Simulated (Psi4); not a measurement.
**C2H5I (iodoethane) at PBE/def2-TZVPPD (density fitting, core potential, sweep point 5)**

Aim: the vertical ionisation energy of C2H5I (iodoethane) at PBE/def2-TZVPPD (density fitting, core potential, sweep point 5), from 2 runs. 

The calculation is run with Psi4 1.11.

3 further runs of the same task are left out: 2 that didn't finish, 1 set aside as unsound or not needed.

### 1 Starting point

C2H5I: 8 atoms, total charge 0, spin state singlet. As SMILES, `CCI`. The shape is that of a PBE0-D4/def2-TZVP optimisation.

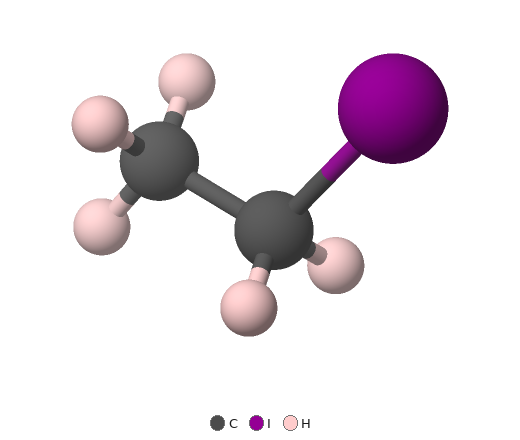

Viewed from a chosen angle; carbon dark grey, iodine purple, hydrogen pink.

### 2 The energy at PBE/def2-TZVPPD (density fitting, core potential, sweep point 5)

input.dat reads:

```
memory 1600 mb

molecule {
  0 1
  C     -0.500190     0.582180    -0.299820
  C      0.252650    -0.633920     0.174030
  I      2.115470    -0.115950     1.112190
  H     -1.438760     0.268350    -0.769010
  H      0.074520     1.146430    -1.035610
  H     -0.741840     1.250300     0.527990
  H      0.528870    -1.300840    -0.639770
  H     -0.290720    -1.196550     0.930020
  symmetry c1
}

set basis def2-TZVPPD
set reference rks
set puream true
set scf_type df
set dft_radial_points 99
set dft_spherical_points 590

energy_value, wavefunction = energy('pbe', return_wfn=True)
```

The run is started by

```console
$ psi4 input.dat output.dat -n 1
```

output.dat:

```text
[...]
    !!!  WARNING: ECP capability is in beta. Please check occupations closely.  !!!
[...]
  Running in c1 symmetry.
[...]
  Nuclear repulsion =  121.359122213315416
[...]
  Multiplicity = 1
[...]
  Nalpha       = 21
  Nbeta        = 21
[...]
    Number of basis functions: 218
[...]
   @DF-RKS iter   1:  -375.97105371449629   -1.50770e+00   6.09875e-03 DIIS/ADIIS
[...]
   @DF-RKS iter  10:  -376.83501393241016   -3.84895e-08   2.33756e-07 DIIS
[...]
    Orbital Energies [Eh]
    ---------------------
    Doubly Occupied:
       1A     -9.933502     2A     -9.890913     3A     -6.599284
       4A     -4.667262     5A     -4.655575     6A     -4.655456
       7A     -1.804260     8A     -1.800896     9A     -1.800781
      10A     -1.791190    11A     -1.791188    12A     -0.724216
      13A     -0.629045    14A     -0.553372    15A     -0.425108
      16A     -0.396764    17A     -0.362854    18A     -0.330743
      19A     -0.299692    20A     -0.224589    21A     -0.223455
[...]
  @DF-RKS Final Energy:  -376.83501393241016
   => Energetics <=
    Nuclear Repulsion Energy =            121.3591222133154162
    One-Electron Energy =                -864.7977367638961823
    Two-Electron Energy =                 401.4092870885660886
    DFT Exchange-Correlation Energy =     -34.8056864703955284
    Empirical Dispersion Energy =           0.0000000000000000
    VV10 Nonlocal Energy =                  0.0000000000000000
    Total Energy =                       -376.8350139324101633
[...]
 Multipole Moments:
 ------------------------------------------------------------------------------------
     Multipole            Electronic (a.u.)      Nuclear  (a.u.)        Total (a.u.)
 ------------------------------------------------------------------------------------
 L = 1.  Multiply by 2.5417464519 to convert [e a0] to [Debye]
 Dipole X            :         39.8722959          -40.5608902           -0.6885942
 Dipole Y            :         -2.0828334            1.9714610           -0.1113724
 Dipole Z            :         20.9556197          -21.3077356           -0.3521159
 Magnitude           :                                                    0.7813779
[...]
```

Run time: 60 s. Hardware: 1 thread of Intel Xeon at 2.70GHz, shared host; peak memory 1.2 GiB.

### 3 The doublet cation

calc.inp reads:

```
memory 1600 mb

molecule mol {
  1 2
  C     -0.500190     0.582180    -0.299820
  C      0.252650    -0.633920     0.174030
  I      2.115470    -0.115950     1.112190
  H     -1.438760     0.268350    -0.769010
  H      0.074520     1.146430    -1.035610
  H     -0.741840     1.250300     0.527990
  H      0.528870    -1.300840    -0.639770
  H     -0.290720    -1.196550     0.930020
  symmetry c1
}

set globals {
  basis def2-TZVPPD
  reference uks
  puream true
  scf_type df
  dft_radial_points 99
  dft_spherical_points 590
  maxiter 100
}

energy("pbe")
```

The run is started by

```console
$ psi4 -n 1 calc.inp calc.out
```

calc.out:

```text
[...]
    !!!  WARNING: ECP capability is in beta. Please check occupations closely.  !!!
[...]
  Running in c1 symmetry.
[...]
  Nuclear repulsion =  121.359122213315416
[...]
  Multiplicity = 2
[...]
  Nalpha       = 21
  Nbeta        = 20
[...]
    Number of basis functions: 218
[...]
   @DF-UKS iter   1:  -375.72161414917605   -1.25826e+00   5.47152e-03 ADIIS/DIIS
[...]
   @DF-UKS iter  21:  -376.48960661006578   -6.29474e-08   1.97967e-07 DIIS
[...]
   @S^2 Observed:                7.526846741E-01
[...]
    Orbital Energies [Eh]
    ---------------------
    Alpha Occupied:
       1A    -10.156143     2A    -10.070161     3A     -6.897154
       4A     -4.966244     5A     -4.958454     6A     -4.947038
       7A     -2.105102     8A     -2.104132     9A     -2.094791
      10A     -2.088153    11A     -2.086534    12A     -0.956013
      13A     -0.875103    14A     -0.763371    15A     -0.635915
      16A     -0.602558    17A     -0.564494    18A     -0.529253
      19A     -0.515719    20A     -0.507841    21A     -0.480882
    Alpha Virtual:
      22A     -0.294227    23A     -0.179049    24A     -0.136692
      25A     -0.135359    26A     -0.129181    27A     -0.125971
[...]
  @DF-UKS Final Energy:  -376.48960661006578
   => Energetics <=
    Nuclear Repulsion Energy =            121.3591222133154162
    One-Electron Energy =                -854.2160035400327160
    Two-Electron Energy =                 390.8944765086410484
    DFT Exchange-Correlation Energy =     -34.5272017919895475
    Empirical Dispersion Energy =           0.0000000000000000
    VV10 Nonlocal Energy =                  0.0000000000000000
    Total Energy =                       -376.4896066100657777
[...]
 Multipole Moments:
 ------------------------------------------------------------------------------------
     Multipole            Electronic (a.u.)      Nuclear  (a.u.)        Total (a.u.)
 ------------------------------------------------------------------------------------
 L = 1.  Multiply by 2.5417464519 to convert [e a0] to [Debye]
 Dipole X            :         39.5523572          -40.5608902           -1.0085330
 Dipole Y            :         -2.1555471            1.9714610           -0.1840861
 Dipole Z            :         20.7933922          -21.3077356           -0.5143433
 Magnitude           :                                                    1.1469854
[...]
```

It took 3.8 min on 1 thread of Intel Xeon at 2.70GHz, shared host; peak memory 1.2 GiB.

### 4 Summary of results

Level: PBE/def2-TZVPPD (density fitting, core potential, sweep point 5).

| quantity | value |
| --- | --- |
| singlet C2H5I: total energy | -376.83501 Eh |
| singlet C2H5I: dipole moment | 1.99 D |
| singlet C2H5I: HOMO energy | -6.08 eV |
| singlet C2H5I: LUMO energy | -1.71 eV |
| singlet C2H5I: HOMO–LUMO gap | 4.37 eV |
| doublet cation: total energy | -376.48961 Eh |
| doublet cation: HOMO energy (highest over α and β) | -12.80 eV |
| doublet cation: LUMO energy (lowest over α and β) | -12.68 eV |
| doublet cation: ⟨S²⟩ | 0.753 |
| vertical ionisation energy (to the doublet cation) | 9.399 eV |

In words: Removing an electron at fixed nuclei costs 9.40 eV (217 kcal/mol). −ε(HOMO) before ionisation, 6.08 eV, is 3.32 eV below this ionisation energy.
